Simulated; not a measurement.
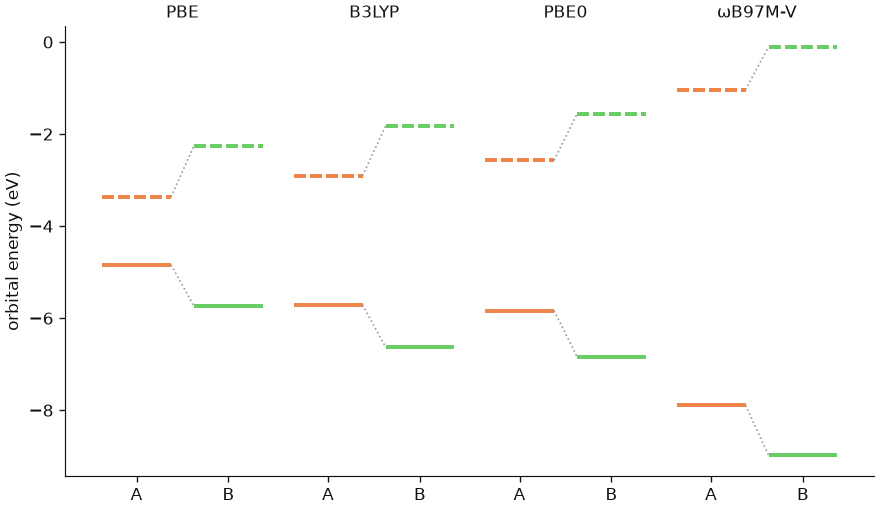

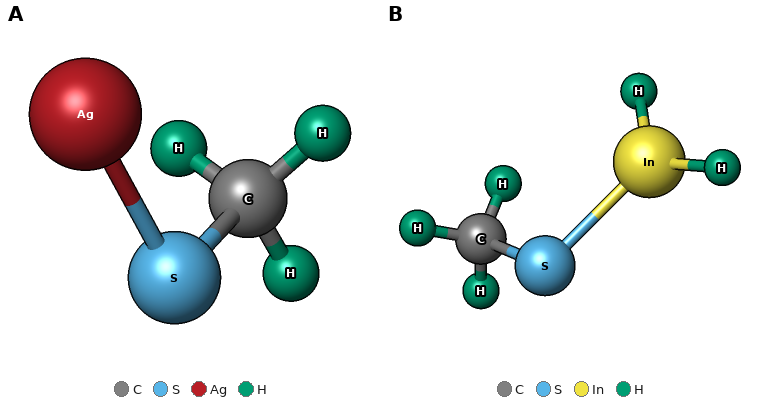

One change: A, CH₃AgS (SMILES C[S][Ag]), becomes B, CH₅InS (SMILES C[S][InH2]). Ag on S is replaced by InH₂. HOMO (solid) and LUMO (dashed) computed in def2-TZVPP at PBE0-D4/def2-TZVP geometries, both minima by their frequencies, gas phase.

Question: What does the change do to HOMO and LUMO?

Answer: PBE: the HOMO falls by 0.90 eV, the LUMO rises by 1.12 eV, and the separation goes from 1.47 to 3.49 eV. B3LYP: the HOMO falls by 0.91 eV, the LUMO rises by 1.08 eV, and the separation goes from 2.80 to 4.80 eV. PBE0: the HOMO falls by 1.00 eV, the LUMO rises by 1.00 eV, and the separation goes from 3.27 to 5.27 eV. ωB97M-V: the HOMO falls by 1.09 eV, the LUMO rises by 0.93 eV, and the separation goes from 6.85 to 8.87 eV.

Question: Do the functionals agree on the effect?

Answer: They agree on the direction for both levels; the HOMO shift lies between −1.09 and −0.90 eV and the LUMO shift between 0.93 and 1.12 eV, while the separations themselves differ by up to 5.4 eV between functionals.

Caveats: core potentials past krypton; spin-orbit coupling is left out, and with In it can shift these values.
